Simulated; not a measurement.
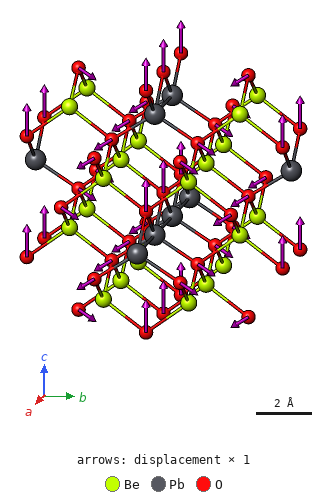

This is a relaxation of a crystal of Be2PbO3 (built on the Cu2GeS3-44 type type). The starting structure is drawn; purple arrows show the displacements (the part carried along by the change of the cell is left out), at their true length.

Style: ball-and-stick. Shown: the atoms within 5.8 Å of the atom that moves most (axes of the conventional cell (2 times the calculation's cell)), slightly off an axis. Lengths and directions refer to the drawn axes.

The calculation used DFT, PBEsol, plane waves, PAW. Set-up: plane-wave cutoff 420 eV; k-point mesh 8 × 8 × 8; occupations fermi dirac; smearing width 0.03 eV; no spin polarisation; cell and atoms relaxed; force threshold 0.01 eV/Å; at most 120 steps.

> What happened in the run?

After 13 accepted moves (15 points after the start) the energy has fallen by 7.865 eV per cell of the calculation. Largest force component: 8 eV/Å at the start, 0.0056 eV/Å at the end. Pressure: 18.84 GPa at the start and −0.02 GPa at the end. At 2 points the geometry stayed and the basis and grid were re-selected for the new cell (energy shift of 16.0 meV per cell of the calculation at most each time). The atom that moves furthest relative to the cell is an O atom (1.25 Å along +c). By element the largest moves are O 1.25 Å, Pb 0.18 Å, Be 0.18 Å. The drawn cell changes as follows: a 3.225 → 2.966 Å (−8.0 %), b 9.563 → 8.939 Å (−6.5 %), c 4.537 → 4.491 Å (−1.0 %); the volume changes by −14.9 %. Some distances before and after: O–Pb 3.677 → 2.358 Å, O–Pb 2.029 → 3.043 Å, O–Pb 1.903 → 2.524 Å, Be–O 1.963 → 1.630 Å. Near contacts open: O–Pb (2.03 → 3.04 Å). Among the angles between lasting bonds that change: Be–O–Be 107.2° → 167.1°, Be–O–Pb 111.2° → 83.2°, Be–O–Pb 107.4° → 87.0°. The space group stays Imm2 (No. 44). Cost: 77 s on 2 threads of AMD EPYC 7R13 Processor (Zen 3), on a shared host, peak memory 0.61 GiB.
